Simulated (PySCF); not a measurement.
**1,2-Dihydro-1,2-Azaborine (C4H6BN): electronic excitations and core binding energies**

Aim: predict the electronic excitations and core binding energies of 1,2-Dihydro-1,2-Azaborine (C4H6BN) (`B1C=CC=CN1`).

The runs use PySCF 2.14.0, with density-fitted response routines of our own; the level of theory stands in each step. All values are computed, except where a source is named. Atoms count from 0, in the outputs and in this text.

## Step 1: The molecule as given

12 atoms, charge 0, multiplicity 1; geometry from: GFN2-xTB.

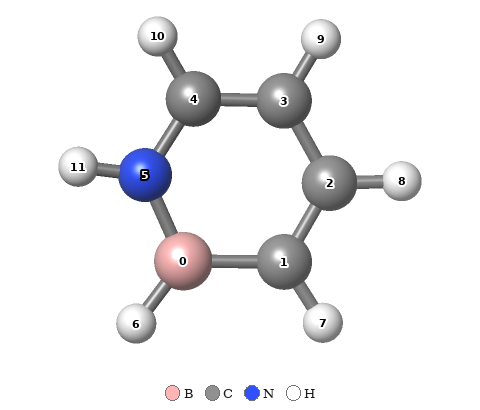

As it starts; boron pink, carbon grey, nitrogen blue, hydrogen white, atoms numbered.

## Step 2: Ultraviolet spectrum: CAM-B3LYP/def2-SVPD

What the job is given:

```
{"job": {"kind": "uv", "xc": "CAM-B3LYP", "basis": "def2-SVPD", "nstates": 8, "ntriplets": 3}, "charge": 0, "multiplicity": 1}
B      1.268921     0.729439     0.004026
C     -0.072734     1.432213     0.033995
C     -1.217220     0.691477     0.026410
C     -1.170588    -0.720109    -0.009774
C      0.024174    -1.367726    -0.036363
N      1.192562    -0.683852    -0.029966
H      2.324224     1.239221     0.006443
H     -0.173018     2.510345     0.062450
H     -2.193615     1.160920     0.047532
H     -2.086611    -1.290109    -0.015777
H      0.077853    -2.448988    -0.063898
H      2.027250    -1.253516    -0.051107
```

With the program's defaults for keys left out, this is: TDDFT CAM-B3LYP/def2-SVPD, vertical, gas phase, core orbitals frozen in the response.

The program printed:

```text
coarse grid: 10216 points
cycle   1  E = -235.2943205154  dE =  1.125e+00  |g| = 3.759e-01  |ddm| = 8.409e+00
cycle   2  E = -235.3013819396  dE = -7.061e-03  |g| = 3.731e-01  |ddm| = 2.020e+00
cycle   3  E = -235.3379663918  dE = -3.658e-02  |g| = 4.960e-02  |ddm| = 8.145e-01
cycle   4  E = -235.3385027139  dE = -5.363e-04  |g| = 2.975e-02  |ddm| = 1.498e-01
cycle   5  E = -235.3387246144  dE = -2.219e-04  |g| = 4.998e-03  |ddm| = 7.370e-02
cycle   6  E = -235.3387315799  dE = -6.966e-06  |g| = 2.378e-03  |ddm| = 1.491e-02
final grid: 99264 points
cycle   7  E = -235.3825541154  dE = -2.828e-05  |g| = 5.443e-03  |ddm| = 1.219e-01
cycle   8  E = -235.3825514344  dE =  2.681e-06  |g| = 6.797e-03  |ddm| = 1.877e-02
cycle   9  E = -235.3825609660  dE = -9.532e-06  |g| = 4.912e-04  |ddm| = 8.122e-03
cycle  10  E = -235.3825610384  dE = -7.237e-08  |g| = 2.511e-04  |ddm| = 1.593e-03
cycle  11  E = -235.3825610640  dE = -2.558e-08  |g| = 6.743e-05  |ddm| = 8.148e-04
cycle  12  E = -235.3825610667  dE = -2.690e-09  |g| = 3.260e-05  |ddm| = 2.379e-04
cycle  13  E = -235.3825610673  dE = -6.158e-10  |g| = 9.037e-06  |ddm| = 1.196e-04
converged SCF energy = -235.3825610673

Static polarisability (au): isotropic 66.719, principal 42.601 76.443 81.112

Singlet excitations
state   eV       nm        f      main configurations
  1   5.1976    238.5   0.17028   H->L 0.92
  2   5.9837    207.2   0.00060   H->L+1 0.95
  3   6.2107    199.6   0.08577   H->L+2 0.79, H-1->L 0.18
  4   6.6876    185.4   0.00173   H-2->L 0.96
  5   6.9895    177.4   0.00004   H->L+4 0.54, H->L+3 0.40
  6   7.0913    174.8   0.05160   H->L+3 0.52, H->L+4 0.38
  7   7.3541    168.6   0.49180   H-1->L 0.77, H->L+2 0.18
  8   7.5171    164.9   0.00011   H-3->L 0.93

Triplet excitations (Tamm-Dancoff, eV): 3.4631 4.6821 5.1398
```

It took 23 s on 1 thread, shared host.

Frontier orbitals and where they lie:

| orbital | eV | atoms |
| --- | --- | --- |
| HOMO−3 | -11.04 | B0 18 %, C1 16 %, H6 15 % |
| HOMO−2 | -10.33 | B0 25 %, C1 24 %, C2 13 % |
| HOMO−1 | -9.64 | C2 30 %, N5 22 %, C1 17 % |
| HOMO | -7.75 | C1 22 %, C3 21 %, C4 19 % |
| LUMO | 0.37 | C2 21 %, C1 20 %, C4 16 % |
| LUMO+1 | 1.03 | B0 38 %, H11 19 %, C4 14 % |
| LUMO+2 | 1.44 | B0 27 %, C3 17 %, C4 13 % |

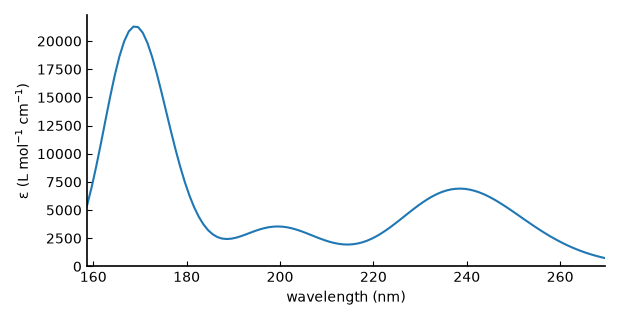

Absorption spectrum: each of the 8 states is a Gaussian band of 0.4 eV half-width at 1/e. Beyond the last state computed it falls off for lack of states.

Ground-state properties from the same run:

| property | computed |
| --- | --- |
| dipole moment (D) | 2.07 |
| polarisability (Å³) | 9.89 |
| HOMO–LUMO gap (eV) | 8.11 |
| −ε(HOMO) (eV) | 7.75 |

## Step 3: Core-electron binding energies: SCAN, X2C

The job, as its differences from that of step 2:

```diff
@@ -1,2 +1,2 @@
-{"job": {"kind": "uv", "xc": "CAM-B3LYP", "basis": "def2-SVPD", "nstates": 8, "ntriplets": 3}, "charge": 0, "multiplicity": 1}
+{"job": {"kind": "xps"}, "charge": 0, "multiplicity": 1}
 B      1.268921     0.729439     0.004026
```

With the program's defaults for keys left out, this is: delta-SCF UKS SCAN, pcX-2 on the ionised atom, pcseg-1 elsewhere, spin-free X2C.

The program printed:

```text
ground state, core basis on atom 0 (B), 145 functions
  cycle   1  E = -235.53569844  |g| = 5.15e-01
  cycle   2  E = -235.42238172  |g| = 7.81e-01
  cycle   3  E = -235.60207456  |g| = 2.03e-01
  cycle   4  E = -235.61425984  |g| = 5.09e-02
  cycle   5  E = -235.61487322  |g| = 1.76e-02
  cycle   6  E = -235.61492698  |g| = 9.02e-03
  cycle   7  E = -235.61494378  |g| = 3.00e-03
  cycle   8  E = -235.61494587  |g| = 1.53e-03
  cycle   9  E = -235.61494744  |g| = 3.11e-04
  E(ground) = -235.62695882 Eh
hole in B 1s of atom 0
  cycle   1  E = -228.04289702  |g| = 1.18e+00
  cycle   2  E = -226.96865049  |g| = 1.72e+00
  cycle   3  E = -228.27720016  |g| = 5.39e-01
  cycle   4  E = -228.40401948  |g| = 3.15e-01
  cycle   5  E = -228.46071423  |g| = 9.26e-02
  cycle   6  E = -228.46505682  |g| = 3.13e-02
  cycle   7  E = -228.46588960  |g| = 1.50e-02
  cycle   8  E = -228.46629263  |g| = 1.30e-02
  cycle   9  E = -228.46655673  |g| = 1.09e-02
  cycle  10  E = -228.46691591  |g| = 6.56e-03
  cycle  11  E = -228.46711575  |g| = 4.32e-03
  cycle  12  E = -228.46716590  |g| = 3.60e-03
  cycle  13  E = -228.46718925  |g| = 1.82e-03
  cycle  14  E = -228.46719858  |g| = 6.22e-04
  cycle  15  E = -228.46719904  |g| = 5.81e-04
  cycle  16  E = -228.46719935  |g| = 2.84e-04
  E(ion) = -228.47981061 Eh   <S^2> = 0.9014   hole on atom = 1.000   binding energy = 194.484 eV
ground state, core basis on atom 1 (C), 145 functions
  cycle   1  E = -235.62067953  |g| = 5.74e-02
  cycle   2  E = -235.62044833  |g| = 3.33e-02
  cycle   3  E = -235.62022781  |g| = 4.23e-02
  cycle   4  E = -235.62075205  |g| = 3.88e-03
  cycle   5  E = -235.62075618  |g| = 7.89e-04
  cycle   6  E = -235.62075698  |g| = 4.49e-04
  E(ground) = -235.63304956 Eh
hole in C 1s of atom 1
  cycle   1  E = -224.40785832  |g| = 1.51e+00
  cycle   2  E = -223.42360421  |g| = 1.96e+00
  cycle   3  E = -224.83252466  |g| = 5.34e-01
  cycle   4  E = -224.87725885  |g| = 4.38e-01
  cycle   5  E = -224.99076400  |g| = 1.03e-01
  cycle   6  E = -224.99467680  |g| = 4.78e-02
  cycle   7  E = -224.99592458  |g| = 1.36e-02
  cycle   8  E = -224.99602396  |g| = 6.39e-03
  cycle   9  E = -224.99605003  |g| = 2.41e-03
  cycle  10  E = -224.99605928  |g| = 1.57e-03
  cycle  11  E = -224.99606430  |g| = 8.79e-04
  cycle  12  E = -224.99606679  |g| = 5.23e-04
  cycle  13  E = -224.99606717  |g| = 2.79e-04
  E(ion) = -225.00733566 Eh   <S^2> = 0.7812   hole on atom = 1.000   binding energy = 289.140 eV
ground state, core basis on atom 2 (C), 145 functions
  cycle   1  E = -235.62168287  |g| = 6.08e-02
  cycle   2  E = -235.62122691  |g| = 4.87e-02
  cycle   3  E = -235.62144795  |g| = 3.79e-02
  cycle   4  E = -235.62184379  |g| = 9.03e-03
  cycle   5  E = -235.62186776  |g| = 7.69e-04
  cycle   6  E = -235.62186829  |g| = 5.28e-04
  cycle   7  E = -235.62186824  |g| = 1.71e-04
  E(ground) = -235.63388924 Eh
hole in C 1s of atom 2
  cycle   1  E = -224.37099405  |g| = 1.51e+00
  cycle   2  E = -223.34868844  |g| = 2.01e+00
  cycle   3  E = -224.78281804  |g| = 5.58e-01
  cycle   4  E = -224.80119442  |g| = 5.02e-01
  cycle   5  E = -224.93416114  |g| = 1.72e-01
  cycle   6  E = -224.94696727  |g| = 8.79e-02
  cycle   7  E = -224.95170150  |g| = 2.43e-02
  cycle   8  E = -224.95204407  |g| = 1.03e-02
  cycle   9  E = -224.95217038  |g| = 5.77e-03
  cycle  10  E = -224.95226390  |g| = 4.88e-03
  cycle  11  E = -224.95235020  |g| = 3.11e-03
  cycle  12  E = -224.95239274  |g| = 1.35e-03
  cycle  13  E = -224.95239494  |g| = 7.74e-04
  cycle  14  E = -224.95239565  |g| = 3.29e-04
  E(ion) = -224.96355329 Eh   <S^2> = 0.8136   hole on atom = 1.000   binding energy = 290.355 eV
ground state, core basis on atom 3 (C), 145 functions
  cycle   1  E = -235.62157111  |g| = 6.03e-02
  cycle   2  E = -235.62135234  |g| = 3.87e-02
  cycle   3  E = -235.62148416  |g| = 3.02e-02
  cycle   4  E = -235.62170091  |g| = 8.82e-03
  cycle   5  E = -235.62172480  |g| = 6.05e-04
  cycle   6  E = -235.62172496  |g| = 2.94e-04
  E(ground) = -235.63433506 Eh
hole in C 1s of atom 3
  cycle   1  E = -224.38030942  |g| = 1.52e+00
  cycle   2  E = -223.37020452  |g| = 2.00e+00
  cycle   3  E = -224.77081783  |g| = 5.93e-01
  cycle   4  E = -224.85955616  |g| = 4.29e-01
  cycle   5  E = -224.95926400  |g| = 7.54e-02
  cycle   6  E = -224.96126540  |g| = 2.90e-02
  cycle   7  E = -224.96166536  |g| = 1.23e-02
  cycle   8  E = -224.96175823  |g| = 6.29e-03
  cycle   9  E = -224.96179704  |g| = 3.37e-03
  cycle  10  E = -224.96183603  |g| = 2.79e-03
  cycle  11  E = -224.96185834  |g| = 2.27e-03
  cycle  12  E = -224.96188622  |g| = 1.58e-03
  cycle  13  E = -224.96190244  |g| = 1.06e-03
  cycle  14  E = -224.96190890  |g| = 5.93e-04
  cycle  15  E = -224.96191060  |g| = 3.29e-04
  E(ion) = -224.97363782 Eh   <S^2> = 0.7938   hole on atom = 1.000   binding energy = 290.092 eV
ground state, core basis on atom 4 (C), 145 functions
  cycle   1  E = -235.62256274  |g| = 6.00e-02
  cycle   2  E = -235.62230379  |g| = 3.97e-02
  cycle   3  E = -235.62238518  |g| = 3.45e-02
  cycle   4  E = -235.62268216  |g| = 1.03e-02
  cycle   5  E = -235.62271179  |g| = 7.09e-04
  cycle   6  E = -235.62271113  |g| = 4.48e-04
  E(ground) = -235.63500136 Eh
hole in C 1s of atom 4
  cycle   1  E = -224.33353008  |g| = 1.52e+00
  cycle   2  E = -222.97893805  |g| = 2.17e+00
  cycle   3  E = -224.67487029  |g| = 6.39e-01
  cycle   4  E = -224.74787937  |g| = 5.18e-01
  cycle   5  E = -224.91386326  |g| = 1.09e-01
  cycle   6  E = -224.91826042  |g| = 5.02e-02
  cycle   7  E = -224.91948652  |g| = 1.55e-02
  cycle   8  E = -224.91966024  |g| = 7.91e-03
  cycle   9  E = -224.91972981  |g| = 6.50e-03
  cycle  10  E = -224.91981050  |g| = 4.68e-03
  cycle  11  E = -224.91988091  |g| = 2.92e-03
  cycle  12  E = -224.91992440  |g| = 1.55e-03
  cycle  13  E = -224.91992857  |g| = 9.46e-04
  cycle  14  E = -224.91993081  |g| = 5.81e-04
  cycle  15  E = -224.91993249  |g| = 2.00e-04
  E(ion) = -224.93077623 Eh   <S^2> = 0.8247   hole on atom = 1.000   binding energy = 291.277 eV
ground state, core basis on atom 5 (N), 145 functions
  cycle   1  E = -235.63287102  |g| = 7.42e-02
  cycle   2  E = -235.63263225  |g| = 3.49e-02
  cycle   3  E = -235.63230985  |g| = 4.76e-02
  cycle   4  E = -235.63295129  |g| = 9.67e-03
  cycle   5  E = -235.63297406  |g| = 6.53e-04
  cycle   6  E = -235.63297404  |g| = 2.05e-04
  E(ground) = -235.64294234 Eh
hole in N 1s of atom 5
  cycle   1  E = -220.01053878  |g| = 1.87e+00
  cycle   2  E = -219.12191500  |g| = 2.19e+00
  cycle   3  E = -220.53019851  |g| = 5.94e-01
  cycle   4  E = -220.56315812  |g| = 5.17e-01
  cycle   5  E = -220.72080394  |g| = 6.46e-02
  cycle   6  E = -220.72213859  |g| = 3.21e-02
  cycle   7  E = -220.72260252  |g| = 1.13e-02
  cycle   8  E = -220.72263660  |g| = 8.18e-03
  cycle   9  E = -220.72268206  |g| = 1.22e-03
  cycle  10  E = -220.72268360  |g| = 5.77e-04
  cycle  11  E = -220.72268451  |g| = 4.76e-04
  E(ion) = -220.73093702 Eh   <S^2> = 0.7660   hole on atom = 1.000   binding energy = 405.776 eV
```

Run time: 46 s. Hardware: 1 thread, shared host.

The holes in one table. −ε is the ground-state orbital energy:

| hole | stands for | environment | ΔSCF (eV) | −ε (eV) | ⟨S²⟩ |
| --- | --- | --- | --- | --- | --- |
| B1s on B0 | B0 | boron bonded to C, N, H, in a 6-membered ring | 194.48 (doubtful) | 179.1 | 0.901 |
| C1s on C1 | C1 | alkene CH | 289.14 | 272.8 | 0.781 |
| C1s on C2 | C2 | alkene CH | 290.35 | 273.8 | 0.814 |
| C1s on C3 | C3 | β carbon of an enol-ether or enamine type C=C | 290.09 | 273.5 | 0.794 |
| C1s on C4 | C4 | alkene carbon bearing nitrogen | 291.28 | 274.8 | 0.825 |
| N1s on N5 | N5 | enamine nitrogen | 405.78 | 387.0 | 0.766 |

Doubtful: the ion did not converge, its hole moved, or its ⟨S²⟩ is well above 0.75.

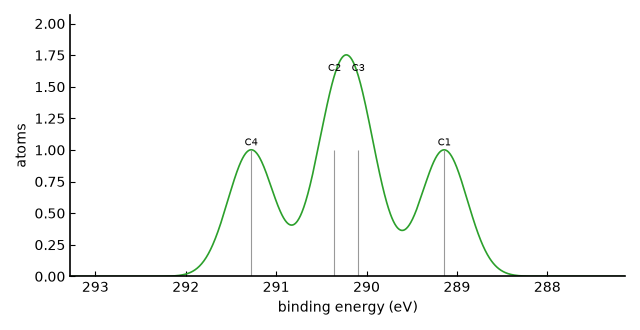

The C1s photoelectron lines, weighted by the number of atoms. Lines are broadened to a width of 0.60 eV (Gaussian).

## Step 4: Results

```
                                quantity                                          value
    lowest singlet (CAM-B3LYP/def2-SVPD)                    5.20 eV (239 nm), f = 0.170
brightest single state of those computed                    state 7, 7.35 eV, f = 0.492
                          lowest triplet                                        3.46 eV
        C1s binding energies, SCAN/pcX-2  C4 291.28, C2 290.35, C3 290.09, C1 289.14 eV
        N1s binding energies, SCAN/pcX-2                                   N5 405.78 eV
```

**Reading.** The lowest singlet, at 5.20 eV, is HOMO→LUMO 0.92 and is bright; of the 8 states computed, the strongest absorption comes from state 7 at 7.35 eV. The lowest triplet lies 1.73 eV below the lowest singlet (triplets in Tamm-Dancoff, singlets in full TDDFT). The C1s levels kept as sound span 2.14 eV, from C1 (alkene CH) up to C4 (alkene carbon bearing nitrogen).
